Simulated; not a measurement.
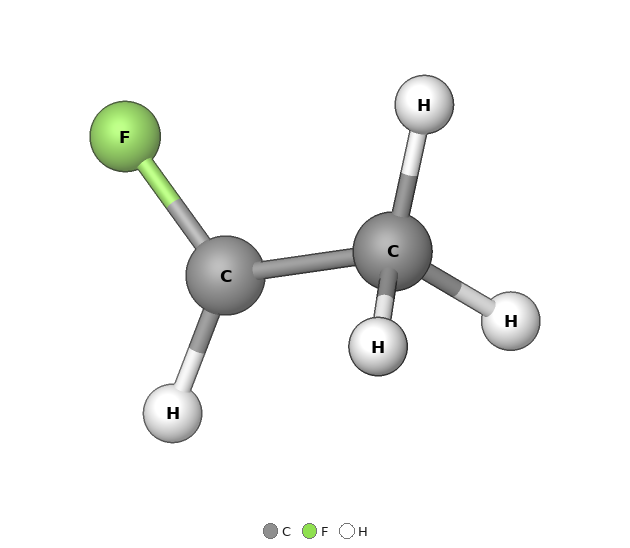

Source: calculation with the program.

Rendered structure (ball-and-stick style). Every bond is drawn as one stick, whatever its order.

The species has charge +1 and is a spin singlet.

Describe the molecule.

The species is C2H4F(+). This geometry has Cs symmetry. Coordination: 1 C tetrahedral; 1 C trigonal planar.

Timing: the PBE0-D4/def2-TZVP run behind this (7 atoms in its input) needed 11 s of wall time on 2 threads of Intel Xeon Platinum 8488C. The host was shared with other jobs. The program was a development build.
